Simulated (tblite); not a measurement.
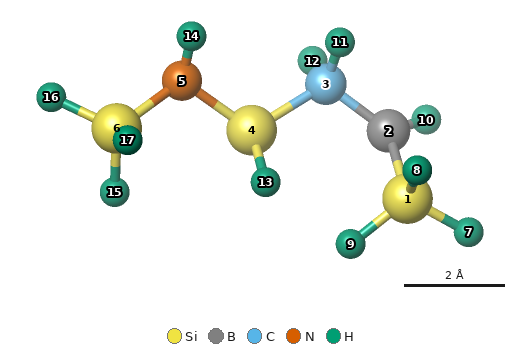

**Figure 1.** The input geometry (ball-and-stick view, seen at a tilt; atoms are numbered from 1 in the order of the input).

Geometry relaxation of CH11BNSi3

System: CH11BNSi3, multiplicity 2, SMILES [SiH3]BC[SiH]N[SiH3].
Method: GFN2-xTB geometry optimisation, gas phase (tblite 0.8.0).

It belongs to a series of runs on one base structure; here: H removed from Si.

## Input file
```
{"job": {"kind": "relax", "xc": "GFN2-xTB", "basis": "xTB"}, "charge": 0, "multiplicity": 2}
Si     2.810300    -0.712000     0.332100
B      2.205600     0.985900    -0.401900
C      0.723700     1.487400    -0.217400
Si    -0.493400     0.115800    -0.423700
N     -2.159400     0.515400    -0.006500
Si    -3.210000    -0.912700    -0.058800
H      4.225100    -0.849800    -0.040000
H      2.677600    -0.774700     1.803600
H      1.974800    -1.793300    -0.206500
H      2.961200     1.719600    -0.891700
H      0.673200     1.987800     0.771000
H      0.445800     2.277300    -0.966500
H     -0.037000    -1.174200     0.101500
H     -2.286700     1.135200     0.793900
H     -2.798200    -1.726700    -1.200000
H     -4.621100    -0.558900    -0.278900
H     -3.098500    -1.710200     1.178800
```

The first line tells a small driver script what to run in tblite; the rest is the geometry in Å.

Machine: 1 CPU thread, shared host.

Launched with:
```bash
OMP_NUM_THREADS=1 python <driver script> task.json out
```

## The program's output
```
step      E/eV     max force
  0    -463.23672    1.561
  1    -463.32365    0.718
  2    -463.37812    0.545
  3    -463.43088    0.740
  4    -463.48926    0.736
  5    -463.52961    0.490
  6    -463.55489    0.419
  7    -463.57439    0.470
  8    -463.58924    0.337
  9    -463.60001    0.269
 10    -463.60887    0.259
 11    -463.61804    0.373
 12    -463.62790    0.412
 13    -463.63733    0.293
 14    -463.64633    0.272
 15    -463.65593    0.271
 16    -463.66594    0.359
 17    -463.67516    0.345
 18    -463.68272    0.194
 19    -463.68974    0.234
 20    -463.69863    0.281
 21    -463.71166    0.429
 22    -463.72791    0.456
 23    -463.74227    0.292
 24    -463.75271    0.224
 25    -463.76150    0.240
 26    -463.76831    0.590
 27    -463.78063    0.469
 28    -463.79131    0.269
 29    -463.80382    0.163
 30    -463.80876    0.207
 31    -463.81867    0.275
 32    -463.82713    0.256
 33    -463.83575    0.215
 34    -463.84164    0.148
 35    -463.84642    0.177
 36    -463.85134    0.225
 37    -463.85774    0.225
 38    -463.86592    0.237
 39    -463.87410    0.220
 40    -463.88105    0.289
 41    -463.88597    0.188
 42    -463.89001    0.136
 43    -463.89277    0.146
 44    -463.89731    0.238
 45    -463.90048    0.214
 46    -463.90278    0.099
 47    -463.90399    0.081
 48    -463.90485    0.062
 49    -463.90560    0.074
 50    -463.90637    0.089
 51    -463.90721    0.081
 52    -463.90810    0.060
 53    -463.90885    0.057
 54    -463.90937    0.047
 55    -463.90982    0.053
 56    -463.91034    0.056
 57    -463.91088    0.053
 58    -463.91129    0.048
 59    -463.91156    0.044
 60    -463.91186    0.058
 61    -463.91237    0.086
 62    -463.91309    0.092
 63    -463.91379    0.062
 64    -463.91418    0.045
 65    -463.91440    0.042
 66    -463.91465    0.046
 67    -463.91501    0.055
 68    -463.91551    0.061
 69    -463.91603    0.061
 70    -463.91645    0.056
 71    -463.91676    0.043
 72    -463.91703    0.048
 73    -463.91732    0.046
 74    -463.91760    0.036
 75    -463.91781    0.035
 76    -463.91795    0.029
 77    -463.91808    0.029
 78    -463.91826    0.034
 79    -463.91851    0.045
 80    -463.91876    0.042
 81    -463.91890    0.025
 82    -463.91897    0.017
 83    -463.91901    0.020
 84    -463.91908    0.027
 85    -463.91915    0.025
 86    -463.91923    0.017
 87    -463.91927    0.013
 88    -463.91931    0.014
 89    -463.91936    0.020
 90    -463.91946    0.028
 91    -463.91964    0.037
 92    -463.91993    0.041
 93    -463.92026    0.039
 94    -463.92054    0.038
 95    -463.92080    0.041
 96    -463.92119    0.051
 97    -463.92190    0.078
 98    -463.92295    0.109
 99    -463.92406    0.092
100    -463.92488    0.107
101    -463.92505    0.110
102    -463.92567    0.046
103    -463.92615    0.078
104    -463.92741    0.135
105    -463.92836    0.156
106    -463.93005    0.046
107    -463.92869    0.253
108    -463.93172    0.178
109    -463.93231    0.079
110    -463.93288    0.100
111    -463.93334    0.058
112    -463.93452    0.049
113    -463.93492    0.094
114    -463.93574    0.072
115    -463.93638    0.114
116    -463.93772    0.178
117    -463.93913    0.106
118    -463.94021    0.355
119    -463.94285    0.257
120    -463.94610    0.168
121    -463.94867    0.284
122    -463.95368    0.138
123    -463.95794    0.146
124    -463.96359    0.252
125    -463.96739    0.243
126    -463.97215    0.279
127    -463.97983    0.254
128    -463.98839    0.239
129    -463.99490    0.322
130    -463.99100    0.563
131    -463.99805    0.549
132    -464.00787    0.269
133    -464.01451    0.177
134    -464.01833    0.179
135    -464.02296    0.220
136    -464.02783    0.137
137    -464.03037    0.171
138    -464.03309    0.163
139    -464.03621    0.132
140    -464.03847    0.147
141    -464.04054    0.162
142    -464.04348    0.145
143    -464.04681    0.126
144    -464.05006    0.173
145    -464.05331    0.140
146    -464.05571    0.130
147    -464.05800    0.149
148    -464.05969    0.146
149    -464.06289    0.172
150    -464.06755    0.254
151    -464.07220    0.227
152    -464.07720    0.167
153    -464.08279    0.161
154    -464.08652    0.147
155    -464.08845    0.116
156    -464.08797    0.314
157    -464.09038    0.078
158    -464.09102    0.058
159    -464.09213    0.072
160    -464.09260    0.065
161    -464.09313    0.056
162    -464.09353    0.043
163    -464.09393    0.053
164    -464.09431    0.061
165    -464.09470    0.055
166    -464.09503    0.052
167    -464.09529    0.041
168    -464.09551    0.036
169    -464.09572    0.031
170    -464.09594    0.035
171    -464.09616    0.039
172    -464.09633    0.043
173    -464.09645    0.032
174    -464.09653    0.029
175    -464.09660    0.023
176    -464.09670    0.031
177    -464.09683    0.038
178    -464.09700    0.033
179    -464.09713    0.024
180    -464.09721    0.023
181    -464.09726    0.021
182    -464.09732    0.026
183    -464.09739    0.022
184    -464.09746    0.019
185    -464.09751    0.024
186    -464.09756    0.028
187    -464.09762    0.024
188    -464.09769    0.019
189    -464.09775    0.018
190    -464.09779    0.018
191    -464.09783    0.020
192    -464.09789    0.023
193    -464.09798    0.024
194    -464.09809    0.026
195    -464.09819    0.030
196    -464.09829    0.033
197    -464.09842    0.036
198    -464.09860    0.038
199    -464.09885    0.038
200    -464.09917    0.044
201    -464.09958    0.051
202    -464.10000    0.044
203    -464.10033    0.033
204    -464.10057    0.034
205    -464.10075    0.054
206    -464.10102    0.038
207    -464.10133    0.028
208    -464.10159    0.027
209    -464.10174    0.032
210    -464.10193    0.031
211    -464.10216    0.028
212    -464.10239    0.034
213    -464.10266    0.045
214    -464.10313    0.044
215    -464.10391    0.055
216    -464.10459    0.048
217    -464.10461    0.081
218    -464.10523    0.037
219    -464.10541    0.026
220    -464.10565    0.042
221    -464.10579    0.037
222    -464.10597    0.036
223    -464.10616    0.026
224    -464.10635    0.040
225    -464.10669    0.058
226    -464.10706    0.066
227    -464.10672    0.089
228    -464.10774    0.051
229    -464.10813    0.045
230    -464.10907    0.086
231    -464.10956    0.043
232    -464.10999    0.042
233    -464.11146    0.128
234    -464.11203    0.078
235    -464.11268    0.066
236    -464.11345    0.065
237    -464.11402    0.069
238    -464.11528    0.073
239    -464.11635    0.084
240    -464.11454    0.221
241    -464.11747    0.057
242    -464.11795    0.044
243    -464.11873    0.129
244    -464.11926    0.045
245    -464.11955    0.045
246    -464.11998    0.033
247    -464.12011    0.029
248    -464.12026    0.025
249    -464.12038    0.025
250    -464.12044    0.019
251    -464.12050    0.021
252    -464.12055    0.013
253    -464.12059    0.014
254    -464.12062    0.013
255    -464.12066    0.013
256    -464.12070    0.013
257    -464.12074    0.015
258    -464.12078    0.018
259    -464.12082    0.019
260    -464.12086    0.019
261    -464.12090    0.016
262    -464.12093    0.022
263    -464.12097    0.022
264    -464.12104    0.029
265    -464.12115    0.039
266    -464.12130    0.039
267    -464.12147    0.036
268    -464.12170    0.028
269    -464.12202    0.040
270    -464.12243    0.062
271    -464.12284    0.061
272    -464.12312    0.037
273    -464.12327    0.032
274    -464.12349    0.025
275    -464.12364    0.026
276    -464.12378    0.028
277    -464.12391    0.027
278    -464.12403    0.026
279    -464.12414    0.027
280    -464.12424    0.024
281    -464.12432    0.018
282    -464.12436    0.035
283    -464.12443    0.017
284    -464.12447    0.010
285    -464.12450    0.011
286    -464.12452    0.014
287    -464.12455    0.011
288    -464.12457    0.006
```

## Trajectory as extended XYZ (Å, eV, eV/Å), 6 of the 289 frames kept, from step=0 to step=288
```
17
Properties=species:S:1:pos:R:3:forces:R:3 step=0 energy=-463.23672
Si    2.8103   -0.7120    0.3321    0.0530   0.3760  -0.0130
B     2.2056    0.9859   -0.4019   -0.3010   0.4150   0.4120
C     0.7237    1.4874   -0.2174    0.5920   1.3670  -0.4670
Si   -0.4934    0.1158   -0.4237   -1.3870  -0.6530  -0.2110
N    -2.1594    0.5154   -0.0065    0.1110  -0.9970   0.2370
Si   -3.2100   -0.9127   -0.0588   -0.0380   0.4420   0.0770
H     4.2251   -0.8498   -0.0400    0.0450  -0.3940   0.1660
H     2.6776   -0.7747    1.8036    0.1240  -0.1170  -0.0940
H     1.9748   -1.7933   -0.2065    0.4050  -0.2830  -0.0030
H     2.9612    1.7196   -0.8917    0.2030   0.1910  -0.3230
H     0.6732    1.9878    0.7710   -0.1400  -0.3640  -0.3360
H     0.4458    2.2773   -0.9665    0.3710  -0.3140   0.6730
H    -0.0370   -1.1742    0.1015   -0.2720   0.0740   0.1610
H    -2.2867    1.1352    0.7939   -0.0810  -0.1740  -0.3480
H    -2.7982   -1.7267   -1.2000    0.1200   0.1050   0.0350
H    -4.6211   -0.5589   -0.2789    0.2040   0.2000   0.1550
H    -3.0985   -1.7102    1.1788   -0.0100   0.1240  -0.1200
17
Properties=species:S:1:pos:R:3:forces:R:3 step=58 energy=-463.91129
Si    3.1501   -0.4694    0.4427   -0.0010  -0.0160   0.0180
B     2.1126    0.9272   -0.4578    0.0150  -0.0130  -0.0060
C     0.6799    1.2661    0.0002    0.0180  -0.0060   0.0020
Si   -0.4864   -0.0230   -0.8452   -0.0360  -0.0110   0.0290
N    -2.0701    0.2999   -0.2098   -0.0020  -0.0200   0.0140
Si   -3.4083   -0.7728    0.0303   -0.0010   0.0090  -0.0010
H     4.6138   -0.3035    0.4301   -0.0220   0.0060   0.0140
H     2.8125   -0.6759    1.8655    0.0220   0.0060  -0.0270
H     2.9181   -1.7899   -0.1793    0.0130   0.0090   0.0060
H     2.5159    1.4574   -1.4283   -0.0080   0.0030  -0.0160
H     0.4972    1.1287    1.0684   -0.0220   0.0220   0.0050
H     0.3118    2.2535   -0.2832    0.0410   0.0020   0.0060
H    -0.1440   -1.4057   -0.4954   -0.0130   0.0090  -0.0270
H    -2.2304    1.2521    0.0774   -0.0100   0.0280   0.0050
H    -3.4362   -1.6663   -1.1233   -0.0050  -0.0180  -0.0130
H    -4.5959    0.0753    0.1277   -0.0020   0.0010  -0.0130
H    -3.2475   -1.5416    1.2691    0.0150  -0.0110   0.0040
17
Properties=species:S:1:pos:R:3:forces:R:3 step=115 energy=-463.93638
Si    3.0203   -0.5101    0.5654    0.0080  -0.0270  -0.0100
B     2.1221    0.7947   -0.5821   -0.0250  -0.0130  -0.0180
C     0.7297    1.3721   -0.2197   -0.0010   0.0280   0.0000
Si   -0.6457    0.2775   -1.0200    0.0340   0.0250  -0.0410
N    -1.9926    0.2332    0.0737   -0.0420   0.0880   0.0590
Si   -3.3484   -0.8443    0.1458   -0.0010  -0.0120   0.0100
H     4.4127   -0.1702    0.9154   -0.0260   0.0100  -0.0090
H     2.3608   -0.7120    1.8685   -0.0070  -0.0250   0.0360
H     3.1128   -1.8683   -0.0085   -0.0110   0.0260   0.0010
H     2.6035    1.1581   -1.5948   -0.0120  -0.0340  -0.0120
H     0.5083    1.3520    0.8495   -0.0080  -0.0010   0.0020
H     0.5731    2.3920   -0.5722    0.0020   0.0210   0.0100
H    -0.3071   -1.1113   -1.3361    0.0330   0.0090   0.0280
H    -2.0545    1.0175    0.7089    0.0240  -0.0770  -0.0470
H    -3.3211   -1.5946   -1.1042   -0.0120  -0.0040  -0.0060
H    -4.5681   -0.0461    0.2927    0.0190   0.0140  -0.0220
H    -3.2127   -1.7283    1.3066    0.0220  -0.0290   0.0180
17
Properties=species:S:1:pos:R:3:forces:R:3 step=173 energy=-464.09645
Si    2.3279   -0.6018    0.7736    0.0100   0.0000   0.0070
B     1.7918    0.5471   -0.7134    0.0030  -0.0010  -0.0090
C     0.8543    1.7671   -0.5049   -0.0150   0.0110   0.0020
Si   -0.8582    1.0053   -0.9206    0.0250  -0.0030  -0.0190
N    -1.3470   -0.1639    0.2561   -0.0080   0.0140   0.0270
Si   -2.8204   -1.0766    0.3069    0.0030  -0.0010   0.0010
H     3.4002   -0.0146    1.6030    0.0050  -0.0030  -0.0090
H     1.2617   -0.8719    1.7679   -0.0080   0.0000  -0.0050
H     2.8256   -1.9424    0.4186   -0.0100   0.0030   0.0090
H     2.1630    0.3500   -1.8152   -0.0110  -0.0040  -0.0020
H     0.8083    2.1777    0.5031    0.0060  -0.0040   0.0120
H     1.0103    2.5937   -1.1964   -0.0040  -0.0030  -0.0010
H    -1.0309    0.3757   -2.2309    0.0040   0.0080  -0.0010
H    -0.7912   -0.1901    1.0975   -0.0120  -0.0060  -0.0130
H    -2.9902   -1.7144   -0.9978    0.0050  -0.0040  -0.0040
H    -3.9547   -0.1797    0.5573    0.0070  -0.0070   0.0010
H    -2.6577   -2.0492    1.3842    0.0010   0.0010   0.0030
17
Properties=species:S:1:pos:R:3:forces:R:3 step=230 energy=-464.10907
Si    2.1240   -0.6945    0.7071   -0.0130  -0.0150  -0.0080
B     1.6460    0.5555   -0.7252    0.0330  -0.0160   0.0150
C     0.8816    1.8766   -0.4381    0.0590  -0.0020   0.0070
Si   -0.9258    1.2906   -0.7201    0.0030  -0.0180  -0.0280
N    -1.3740    0.0502    0.3978   -0.0380  -0.0190   0.0290
Si   -2.5016   -1.2565    0.2145    0.0390   0.0150  -0.0380
H     3.5461   -0.6353    1.1148   -0.0740  -0.0030  -0.0440
H     1.3988   -0.4740    1.9807    0.0150   0.0280  -0.0060
H     1.8703   -2.1242    0.4280    0.0250   0.0630  -0.0120
H     1.8888    0.3270   -1.8573    0.0140  -0.0180   0.0250
H     0.9775    2.2834    0.5674   -0.0370  -0.0140   0.0220
H     1.0605    2.6872   -1.1432   -0.0010  -0.0070  -0.0060
H    -1.2513    0.7755   -2.0501   -0.0100   0.0130  -0.0070
H    -0.9711    0.1449    1.3168    0.0000  -0.0320  -0.0080
H    -2.1612   -2.0235   -0.9868    0.0050   0.0320   0.0090
H    -3.8502   -0.6985    0.0670   -0.0030  -0.0090   0.0080
H    -2.3653   -2.0724    1.4156   -0.0160   0.0020   0.0400
17
Properties=species:S:1:pos:R:3:forces:R:3 step=288 energy=-464.12457
Si    2.0727   -0.6994    0.6411   -0.0040   0.0000   0.0020
B     1.6443    0.6535   -0.7035   -0.0020   0.0000   0.0010
C     0.8454    1.9328   -0.3359    0.0000  -0.0020   0.0030
Si   -0.9465    1.3143   -0.6490    0.0020  -0.0010   0.0020
N    -1.3869    0.0449    0.4392    0.0030   0.0040   0.0000
Si   -2.4125   -1.3280    0.1717   -0.0050   0.0020   0.0020
H     3.4604   -1.1941    0.6120    0.0000   0.0040   0.0010
H     1.8809   -0.2526    2.0400   -0.0010  -0.0020  -0.0030
H     1.2424   -1.9198    0.5570    0.0000  -0.0020  -0.0050
H     1.9194    0.5046   -1.8403    0.0010   0.0020  -0.0050
H     0.9179    2.2672    0.6983    0.0020   0.0030   0.0010
H     1.0032    2.7955   -0.9812    0.0010  -0.0010   0.0010
H    -1.2766    0.8639   -2.0008    0.0010   0.0000  -0.0020
H    -0.9083    0.0566    1.3258   -0.0010  -0.0020  -0.0010
H    -1.7927   -2.2681   -0.7674    0.0010  -0.0060  -0.0010
H    -3.6597   -0.8150   -0.3984    0.0020  -0.0040  -0.0030
H    -2.6104   -1.9444    1.4804   -0.0010   0.0040   0.0050
```

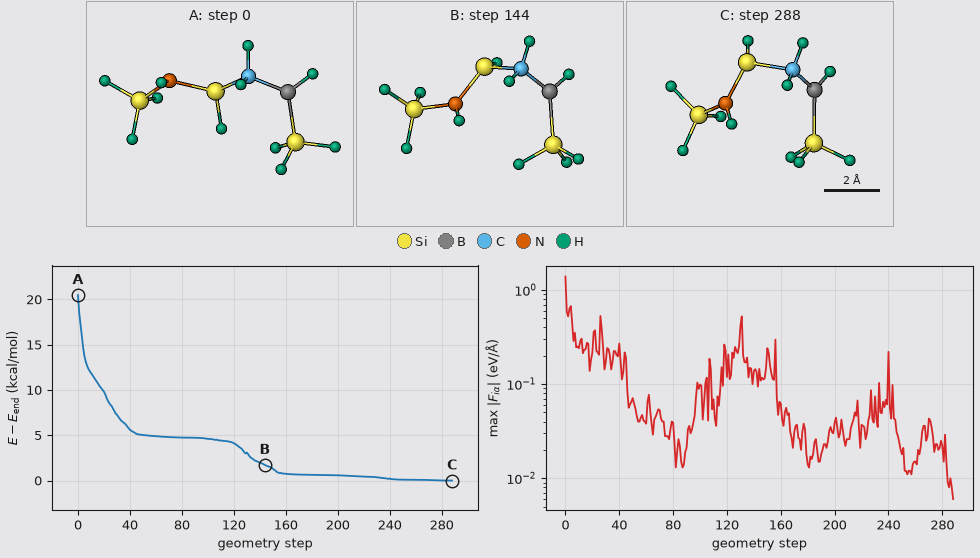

**Figure 2.** Frames of the relaxation (ball-and-stick view, seen at a tilt) above the curves, on which the letters mark them (steps are counted from 0).

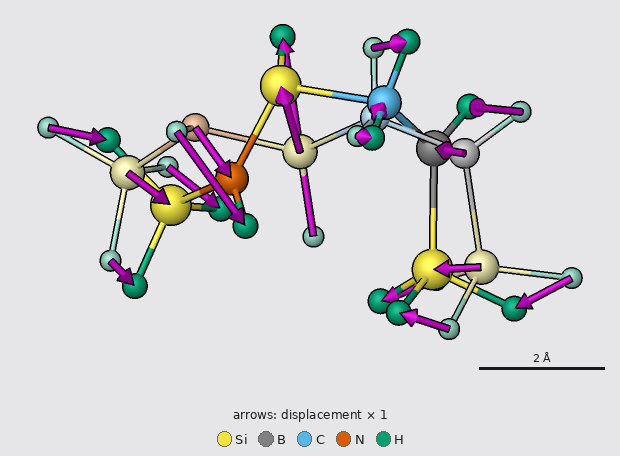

**Figure 3.** Start (faint) and end (solid) with the displacements as pink arrows, at true length (ball-and-stick view, seen at a tilt). The two geometries are laid on each other by the best rigid fit. H13 moves most after the best rigid fit: 3.25 Å. By element the largest moves are H 3.25 Å, Si 1.34 Å, N 1.02 Å, B 0.66 Å, C 0.49 Å. Distances before and after: C3–Si4 1.845 → 1.921 Å, N5–Si6 1.774 → 1.734 Å, C3–H12 1.124 → 1.089 Å, Si4–N5 1.763 → 1.729 Å. Among the angles that change: Si4–N5–Si6 111.7° → 129.4°, B2–C3–Si4 111.8° → 100.1°, B2–C3–H11 106.9° → 116.3°. Over 288 geometry steps the energy falls by 20.5 kcal/mol. The largest force component goes from 1.4 to 0.006 eV/Å. (Atoms are counted from 1 in the order of the input.)

## Summary

- outcome: converged
- total energy: −464.1246 eV
- wall time: 2 s
- peak memory: 0.18 GiB

Hardware used: one thread of Arm Neoverse V2. The machine was shared with other jobs.
